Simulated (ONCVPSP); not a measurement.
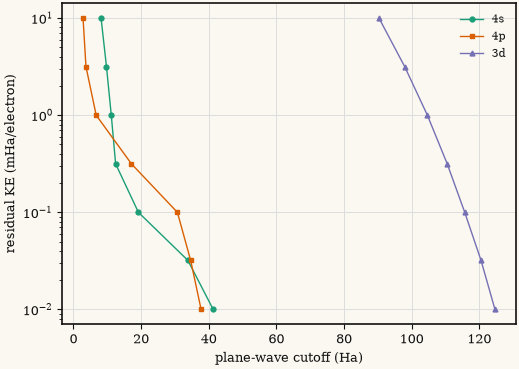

**Figure 1.** Residual kinetic energy of the pseudo-waves (the first of each channel, and further valence shells) beyond the plane-wave cutoff, as the generator prints it.

- Cutoffs for the occupied states: 105 Ha for 1 mHa and 116 Ha for 0.1 mHa per electron. The first is set by 3d.
- Cutoffs for 1 mHa per electron: 3d: 105 Ha; 4s: 11 Ha; 4p: 6.7 Ha.
- Hardest wave at 1 mHa per electron: 3d, with rc = 1.00 bohr and qcut = 16.3 1/bohr. The optimisation minimises, but can't always remove, the kinetic energy above qcut²/2 = 132.8 Ha, and a larger rc would as a rule soften the wave at some cost in transferability. The potential isn't sound: its ghost test gives GHOST(-) flagged for s at -553.7 eV, p at -163.0 eV; no localised positive-energy state flagged.

Se: pseudopotential generation

- system: selenium (Se, Z = 34), core [Ar], reference valence 3d10 4s1.5 4p4.5, valence charge 16.
- method: ONCV potential, PW91, scalar-relativistic, made with ONCVPSP 4.0.1

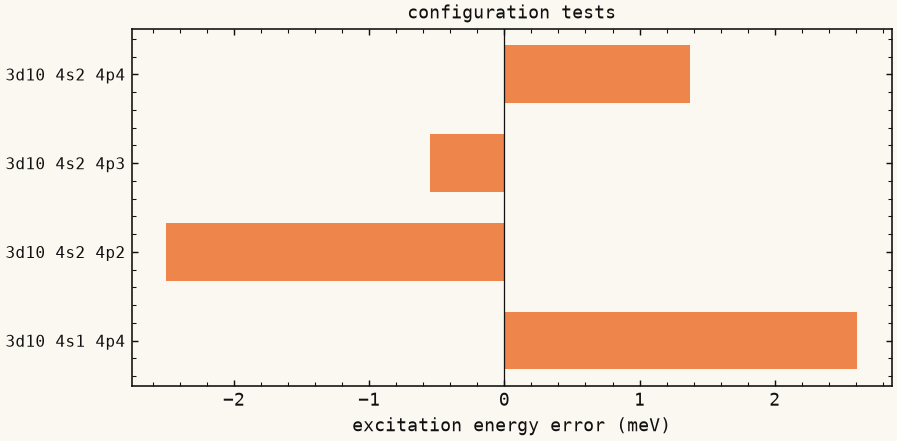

**Figure 2.** Errors, all-electron minus pseudo, of the energies of valence configurations relative to the unpolarised reference 3d10 4s1.5 4p4.5.

- Worst configuration: 3d10 4s1 4p4 (charge +1): the error is +2.6 meV on an all-electron energy of +17.04 eV relative to the reference, or 0.015 %.
- Errors in meV: 3d10 4s2 4p4: +1.4; 3d10 4s2 4p3: -0.5; 3d10 4s2 4p2: -2.5; 3d10 4s1 4p4: +2.6.
- Configurations within 10 meV and within 50 meV: 4 and 4 of 4.

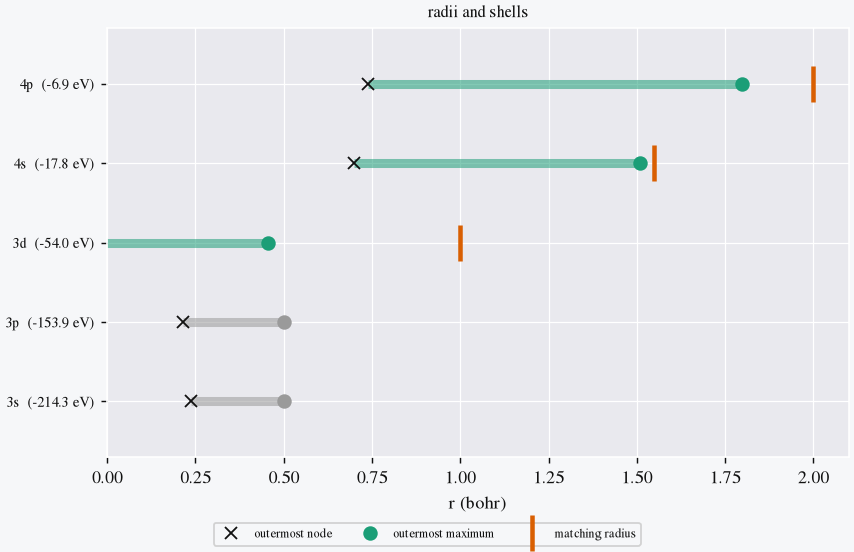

**Figure 3.** Outer shells of the all-electron reference atom: each bar runs from the outermost node (or the nucleus) to the outermost maximum of u(r); the tick is the radius chosen for the pseudo-wave. Shells without a tick have no pseudo-wave of their own. Levels, nodes and maxima are from ld1.x, scalar-relativistic.

- Radii against the shells: 3d: 1.00 bohr, outside the maximum; 4s: 1.55 bohr, outside the maximum; 4p: 2.00 bohr, outside the maximum.

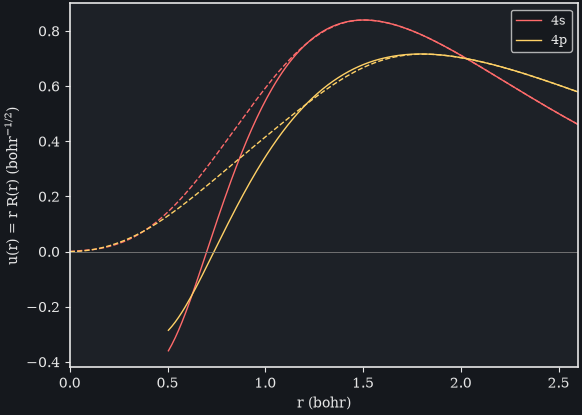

**Figure 4.** Pseudo-waves (dashed) against the all-electron radial functions (solid). The innermost oscillations of some all-electron curves aren't drawn. Reference configuration 3d10 4s1.5 4p4.5.

- Matching radii: 4s at 1.55 bohr; 4p at 2.00 bohr. The curves merge smoothly, so the plot gives these only roughly.
- Nodes of the pseudo-waves: 4s has no node; 4p has no node.
- Cutoffs needed: 105 Ha (loose) and 116 Ha (tight), as the cutoffs at which the residual kinetic energy of the hardest occupied pseudo-wave falls to 1 and 0.1 mHa per electron.

These pictures come from the run below.

**Input file**
```
# ATOM AND REFERENCE CONFIGURATION
# atsym  z   nc   nv     iexc    psfile
  Se 34.00    5    3  -109134      upf
#
#   n    l    f
    1    0    2.00
    2    0    2.00
    2    1    6.00
    3    0    2.00
    3    1    6.00
    3    2   10.00
    4    0    1.50
    4    1    4.50
#
# PSEUDOPOTENTIAL AND OPTIMIZATION
# lmax
    2
#
#   l,   rc,      ep,       ncon, nbas, qcut
    0    1.55    0.00    3    6    5.10
    1    2.00    0.00    4    7    3.70
    2    1.00    0.00    3    8   16.30
#
# LOCAL POTENTIAL
# lloc, lpopt,  rc(5),   dvloc0
    2    5    1.00    0.00
#
# VANDERBILT-KLEINMAN-BYLANDER PROJECTORs
# l, nproj, debl
    0    1    2.80
    1    1    3.60
    2    0    1.00
#
# MODEL CORE CHARGE
# icmod, fcfact, rcfact
    1    0.25    0.00
#
# LOG DERIVATIVE ANALYSIS
# epsh1, epsh2, depsh
   -3.00    5.00    0.02
#
# OUTPUT GRID
# rlmax, drl
    6.00    0.01
#
# TEST CONFIGURATIONS
# ncnf
    4
# nvcnf
#   n    l    f
    3
    3    2   10.00
    4    0    2.00
    4    1    4.00
#
    3
    3    2   10.00
    4    0    2.00
    4    1    3.00
#
    3
    3    2   10.00
    4    0    2.00
    4    1    2.00
#
    3
    3    2   10.00
    4    0    1.00
    4    1    4.00
#
```

Run as:
```bash
oncvpsp.x < Se.dat > Se.out
```

**The program's output (extracts)**
```
ONCVPSP  (Optimized Norm-Conservinng Vanderbilt PSeudopotential)
scalar-relativistic version 4.0.1

#   n    l    f        energy (Ha)
    1    0    2.00    -4.5966815E+02
    2    0    2.00    -5.9105434E+01
    2    1    6.00    -5.1999287E+01
    3    0    2.00    -7.8765588E+00
    3    1    6.00    -5.6542828E+00
    3    2   10.00    -1.9853718E+00
    4    0    1.50    -6.5347561E-01
    4    1    4.50    -2.5260413E-01

Reference configufation results
  iterations    23
  all-electron total energy (Ha)   -2.43028274D+03

Begin loop to  construct optimized pseudo wave functions
and semi-local pseudopoentials for all angular momenta

Calculating optimized projector #   1

 for l=   0

    Fraction of norm inside rc  0.402007
    Optimizing pswf for qcut=   5.09 a_B^-1,  ecut=  12.94 Ha
    Residual kinetic energy error=  2.37D-04 Ha

    Energy error per electron        Cutoff
         Ha          eV             Ha
         0.01000     0.27211        8.16
         0.00100     0.02721       11.18
         0.00010     0.00272       19.20
         0.00001     0.00027       41.32

Calculating optimized projector #   1

 for l=   1

    Fraction of norm inside rc  0.444466
    Optimizing pswf for qcut=   3.71 a_B^-1,  ecut=   6.87 Ha
    Residual kinetic energy error=  1.00D-03 Ha

    Energy error per electron        Cutoff
         Ha          eV             Ha
         0.01000     0.27211        2.83
         0.00100     0.02721        6.72
         0.00010     0.00272       30.73
         0.00001     0.00027       37.74

Calculating optimized projector #   1

 for l=   2

    Fraction of norm inside rc  0.883804
    Optimizing pswf for qcut=  16.29 a_B^-1,  ecut= 132.69 Ha
    Residual kinetic energy error=  1.60D-06 Ha

    Energy error per electron        Cutoff
         Ha          eV             Ha
         0.01000     0.27211       90.33
         0.00100     0.02721      104.64
         0.00010     0.00272      115.69
         0.00001     0.00027      124.63

Construct Vanderbilt / Kleinmman-Bylander projectors

Model core correction analysis
  based on d2Exc/dn_idn_j

d2excae - all-electron derivatives

   -3.819460D-02   -5.954676D-03   -3.147982D-03
   -6.014292D-03   -2.485633D-02   -1.592409D-02
   -3.223110D-03   -1.677759D-02   -1.133200D-02

d2excps - pseudofunction derivatives with no core correction

   -5.978471D-02   -6.383507D-03   -3.456969D-03
   -6.443231D-03   -2.631715D-02   -1.640147D-02
   -3.532369D-03   -1.725771D-02   -1.137426D-02

rms 2nd derivative error    7.221004E-03

Polynomial model core charge

d2excps - pseudofunction derivatives with core correction

   -4.879282D-02   -5.530651D-03   -3.001017D-03
   -5.590261D-03   -2.513646D-02   -1.585057D-02
   -3.076162D-03   -1.670404D-02   -1.111938D-02

rms 2nd derivative error    3.541179E-03

Pseudoatom total energy -128.110319

Diagnostic tests using Vanderbilt-Kleinman-Bylander pseudopotentials
  1 or more projectors used as specified by nproj input data

   l    rcore       rmatch      e in        delta e   norm test  slope test

   0   1.5559148   1.6031557  -0.6534756   0.0000126   1.0000042   1.0002158

   1   2.0003270   2.0610612  -0.2526041  -0.0000013   1.0000000   1.0000123

   2   1.0053869   1.0359126  -1.9853718  -0.0000273   0.9999812   1.0000164

 Testing for bound ghosts
   n   l    E NL Schr. Eq   E Basis Diag.   E Cutoff

       0                      -20.346743     31.29  WARNING - GHOST(-)
   1   0       -0.653463       -0.648449     31.29

       1                       -5.989078     38.33  WARNING - GHOST(-)
   2   1       -0.252605       -0.247446     38.33

 Testing for highly-localized positive-energy ghosts
       l    <radius>/rc     E Basis Diag.   E Cutoff

Test configuration 0

   n   l     f        eae           eps        diff
   1   0  2.0000 -459.66814726
   2   0  2.0000  -59.10543388
   2   1  6.0000  -51.99928659
   3   0  2.0000   -7.87655884
   3   1  6.0000   -5.65428284
   3   2 10.0000   -1.98537176   -1.98539908   -2.73D-05
   4   0  1.5000   -0.65347561   -0.65346301    1.26D-05
   4   1  4.5000   -0.25260413   -0.25260541   -1.29D-06

    Total energies and differences
      AE_ref= -2.43028274D+03  AE_tst= -2.43028274D+03  dif=  0.00D+00
      PS_ref= -1.28110319D+02  PS_tst= -1.28110319D+02  dif= -5.68D-14
      PSP excitation error=  5.68D-14

Test configuration 1

   n   l     f        eae           eps        diff
   1   0  2.0000 -459.63737822
   2   0  2.0000  -59.07550871
   2   1  6.0000  -51.96946179
   3   0  2.0000   -7.84622662
   3   1  6.0000   -5.62409968
   3   2 10.0000   -1.95583847   -1.95725957   -1.42D-03
   4   0  2.0000   -0.63798924   -0.63819132   -2.02D-04
   4   1  4.0000   -0.24110192   -0.24114568   -4.38D-05

    Total energies and differences
      AE_ref= -2.43028274D+03  AE_tst= -2.43048217D+03  dif= -1.99D-01
      PS_ref= -1.28110319D+02  PS_tst= -1.28309802D+02  dif= -1.99D-01
      PSP excitation error=  5.05D-05

Test configuration 2

   n   l     f        eae           eps        diff
   1   0  2.0000 -460.02880117
   2   0  2.0000  -59.46380682
   2   1  6.0000  -52.35817344
   3   0  2.0000   -8.23273867
   3   1  6.0000   -6.01054312
   3   2 10.0000   -2.34162869   -2.34104870    5.80D-04
   4   0  2.0000   -0.99031137   -0.99032525   -1.39D-05
   4   1  3.0000   -0.56859633   -0.56856267    3.37D-05

    Total energies and differences
      AE_ref= -2.43028274D+03  AE_tst= -2.43008153D+03  dif=  2.01D-01
      PS_ref= -1.28110319D+02  PS_tst= -1.27909087D+02  dif=  2.01D-01
      PSP excitation error= -2.02D-05

Test configuration 3

   n   l     f        eae           eps        diff
   1   0  2.0000 -460.48939289
   2   0  2.0000  -59.91809425
   2   1  6.0000  -52.81326347
   3   0  2.0000   -8.68332262
   3   1  6.0000   -6.46094395
   3   2 10.0000   -2.79068182   -2.78678027    3.90D-03
   4   0  2.0000   -1.38708990   -1.38693143    1.58D-04
   4   1  2.0000   -0.93900157   -0.93897955    2.20D-05

    Total energies and differences
      AE_ref= -2.43028274D+03  AE_tst= -2.42933095D+03  dif=  9.52D-01
      PS_ref= -1.28110319D+02  PS_tst= -1.27158432D+02  dif=  9.52D-01
      PSP excitation error= -9.19D-05

Test configuration 4

   n   l     f        eae           eps        diff
   1   0  2.0000 -460.09003618
   2   0  2.0000  -59.52343043
   2   1  6.0000  -52.41755649
   3   0  2.0000   -8.29328040
   3   1  6.0000   -6.07076684
   3   2 10.0000   -2.40051543   -2.39704312    3.47D-03
   4   0  1.0000   -1.02174561   -1.02121242    5.33D-04
   4   1  4.0000   -0.59371948   -0.59352069    1.99D-04

    Total energies and differences
      AE_ref= -2.43028274D+03  AE_tst= -2.42965665D+03  dif=  6.26D-01
      PS_ref= -1.28110319D+02  PS_tst= -1.27484323D+02  dif=  6.26D-01
      PSP excitation error=  9.59D-05
```

**Key numbers**

- outcome: generated, with a ghost state
- cutoffs needed: 105 Ha and 116 Ha (the cutoffs at which the residual kinetic energy of the hardest occupied pseudo-wave falls to 1 and 0.1 mHa per electron)
- ghost test: GHOST(-) flagged for s at -553.7 eV, p at -163.0 eV; no localised positive-energy state flagged
- largest excitation error: +2.6 meV (all-electron minus pseudo) for 3d10 4s1 4p4, out of 4 test configurations
- rms error of d²Exc/dni dnj: 7.22 mHa without and 3.54 mHa with the model core
- range over which the phases arctan(r R′/R) at the test radius agree within 0.05 rad (a looser test near the poles than one of phase shifts): s: up to about 1.5 Ha; p: up to about 2.1 Ha; d: between about -2.8 and 0.2 Ha; f: not judged, local potential alone
- hardware: 1 CPU thread, shared host
- wall time: 3 s

**Remarks**

The potential has a bound ghost state, so it can't be used as it stands. The scattering phases part by more than π/2 and stay apart in s from about 3.0 Ha: a level there is either far displaced or one that only the pseudo-atom has.
